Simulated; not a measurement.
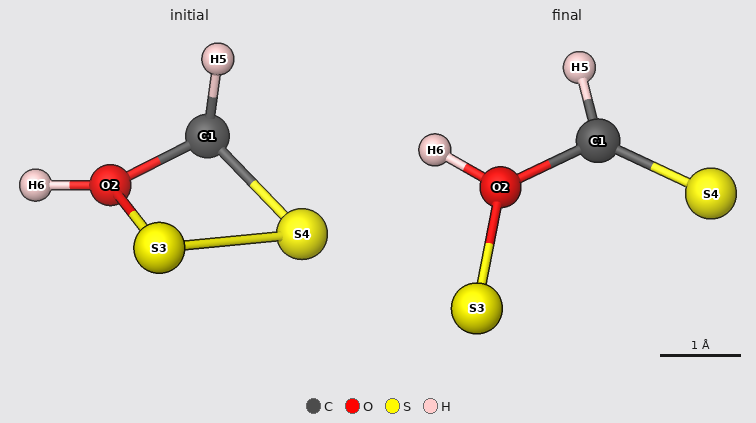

The structure of CH2OS2 before (left) and after (right) a relaxation, at one scale.

A ball-and-stick model, seen at a tilt.



Computed with an electronic-structure code, RKS PBE-D4/def2-SVP. (force threshold 0.03 eV/Å; at most 250 steps)

Question: Summarise the run.

Answer: The energy falls by 332.0 kJ/mol in 15 accepted moves (16 points after the start). Largest force component: 4.1 eV/Å at the start, 0.019 eV/Å at the end. The line search rejected the trial step at point 13 of the run, counted from 0. The atom that moves furthest after the best rigid fit is S3 (1.08 Å). By element the largest moves are S 1.08 Å, H 0.82 Å, O 0.34 Å, C 0.33 Å. Some distances before and after: S3–S4 2.099 → 3.425 Å, C1–S3 2.332 → 2.945 Å, C1–S4 1.836 → 1.604 Å, O2–S3 1.691 → 1.830 Å. Bonds break, among them: S3–S4 (2.10 → 3.43 Å). Bond angles that change, for instance: C1–O2–S3 96.7° → 129.6°, C1–O2–H6 139.0° → 116.4°, O2–C1–S4 99.2° → 121.6°.

Run time: the run behind this (6 atoms in its input) took 23 s of wall time on 2 threads of Intel Xeon Platinum 8259CL. The command was `dft run in.yaml --threads 2 --pin off --events-out ev --progress --plain --max-ram 4352MiB`. The host was shared, and the program was a development build.
